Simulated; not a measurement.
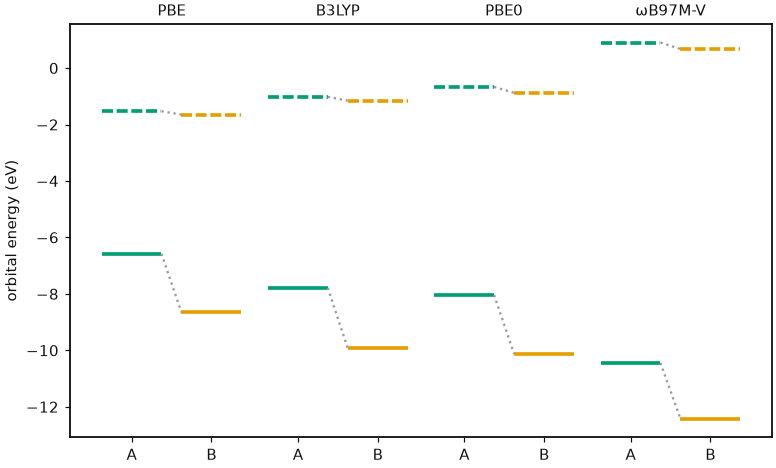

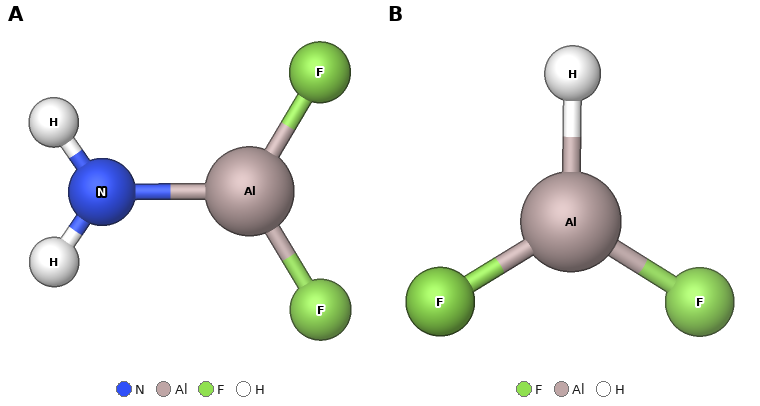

One change: A, AlNH₂F₂ (SMILES [NH2][Al]([F])[F]), becomes B, AlHF₂ (SMILES [F][AlH][F]). NH₂ on Al is replaced by H. HOMO (solid) and LUMO (dashed) computed in def2-TZVPP at PBE0-D4/def2-TZVP geometries, both minima by their frequencies, gas phase. Empty levels above zero depend strongly on the basis.

**What does the change do to HOMO and LUMO?**

PBE: the HOMO falls by 2.07 eV, the LUMO falls by 0.12 eV, and the separation goes from 5.05 to 7.00 eV. B3LYP: the HOMO falls by 2.14 eV, the LUMO falls by 0.14 eV, and the separation goes from 6.77 to 8.77 eV. PBE0: the HOMO falls by 2.08 eV, the LUMO falls by 0.21 eV, and the separation goes from 7.37 to 9.25 eV. ωB97M-V: the HOMO falls by 1.97 eV, the LUMO falls by 0.23 eV, and the separation goes from 11.35 to 13.10 eV.

**Do the functionals agree on the effect?**

They agree on the direction for both levels; the HOMO shift lies between −2.14 and −1.97 eV and the LUMO shift between −0.23 and −0.12 eV, while the separations themselves differ by up to 6.3 eV between functionals.
